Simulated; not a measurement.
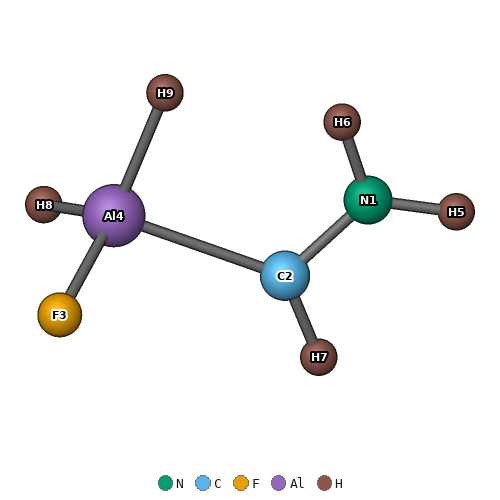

The system is CH₅AlFN; the picture shows the reference structure. 
- The first coordinate is: bond length N1–C2; the second: dihedral H5–N1–C2–Al4.
- Nothing is relaxed (all other coordinates rigid).
- The grid has 15 × 15 points.
- All energies are given in eV relative to the lowest grid point.
- Energies and slopes of some neighbouring points disagree (a jump in structure or state, or too coarse a mesh). The reference is spin-restricted, which grows unreliable where a bond is stretched far.
- Method: RKS PBE0-D4/def2-TZVP.

Its coordinates:

```xyz
9

N    -0.1452    1.1747   -0.8497
C     0.4491    0.0414   -0.7333
F     1.3703   -1.2191    1.8318
Al   -0.0651   -1.0020    0.9941
H    -0.0543    1.8024   -1.6408
H    -0.7585    1.4538   -0.0808
H     1.0934   -0.1922   -1.5849
H    -0.8111   -2.3274    0.5045
H    -0.9899    0.2223    1.5420
```

Range: bond length N1–C2 from 1.054 to 1.927 Å; dihedral H5–N1–C2–Al4 from −180 to 156°.

What landscape does the calculation give?

The lowest grid point is at bond length N1–C2 = 1.303 Å, dihedral H5–N1–C2–Al4 = −180°. Some other grid points that lie below all their computed neighbours, which need not make them true minima: bond length N1–C2 = 1.303 Å, dihedral H5–N1–C2–Al4 = 12° (0.13 eV higher). The highest grid point, bond length N1–C2 = 1.054 Å, dihedral H5–N1–C2–Al4 = −84°, lies 7.44 eV above the lowest.

```tsv
dihedral H5–N1–C2–Al4 ↓, bond length N1–C2 →	1.054	1.116	1.179	1.241	1.303	1.366	1.428	1.491	1.553	1.615	1.678	1.740	1.803	1.865	1.927
156	3.38	1.81	0.90	0.49	0.40	0.55	0.85	1.25	1.71	2.20	2.72	3.22	3.73	4.21	4.68
132	4.58	2.96	2.00	1.52	1.36	1.44	1.67	2.00	2.40	2.83	3.29	3.74	4.20	4.64	5.07
108	6.36	4.65	3.57	2.97	2.70	2.65	2.77	2.99	3.29	3.63	4.01	4.39	4.78	5.17	5.54
84	6.97	5.21	4.06	3.39	3.05	2.95	3.01	3.19	3.45	3.76	4.10	4.46	4.83	5.20	5.55
60	5.06	3.42	2.42	1.90	1.70	1.74	1.93	2.23	2.59	2.99	3.42	3.85	4.29	4.71	5.12
36	3.71	2.13	1.21	0.77	0.66	0.78	1.06	1.44	1.88	2.35	2.84	3.33	3.82	4.29	4.75
12	3.03	1.48	0.59	0.19	0.13	0.29	0.61	1.03	1.51	2.02	2.55	3.07	3.59	4.08	4.56
−12	3.11	1.56	0.67	0.27	0.20	0.37	0.68	1.10	1.57	2.08	2.61	3.13	3.65	4.14	4.61
−36	3.94	2.36	1.43	0.99	0.88	0.99	1.26	1.64	2.07	2.53	3.02	3.50	3.99	4.45	4.90
−60	5.42	3.77	2.77	2.24	2.03	2.06	2.24	2.52	2.87	3.26	3.68	4.10	4.52	4.93	5.33
−84	7.44	5.65	4.46	3.75	3.37	3.23	3.26	3.42	3.66	3.95	4.28	4.63	4.99	5.34	5.69
−108	5.94	4.23	3.17	2.58	2.33	2.30	2.43	2.67	2.98	3.34	3.73	4.12	4.53	4.92	5.30
−132	4.28	2.66	1.70	1.22	1.08	1.16	1.40	1.74	2.15	2.59	3.05	3.52	3.98	4.43	4.86
−156	3.20	1.64	0.74	0.33	0.25	0.40	0.70	1.11	1.57	2.07	2.59	3.10	3.61	4.10	4.56
−180	2.87	1.33	0.45	0.06	0.00	0.17	0.50	0.92	1.41	1.92	2.46	2.99	3.51	4.01	4.49
```

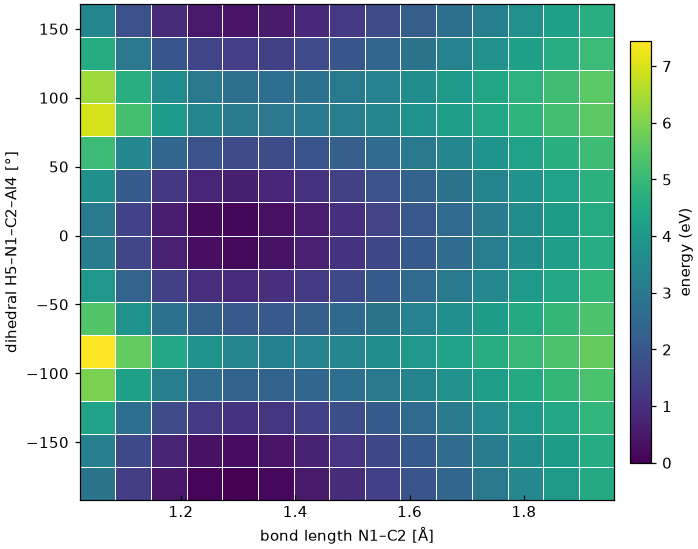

The picture shows one coloured cell a grid point.

Each point was launched as `dft run input.yaml --threads 1 --pin off --max-ram 2560MiB --backend cpu --events-out ev --progress --plain --runs-dir out`. Time for the 225 points that were run: 13 min on 1 thread of Intel(R) Xeon(R) 6975P-C (Granite Rapids), on a shared host.
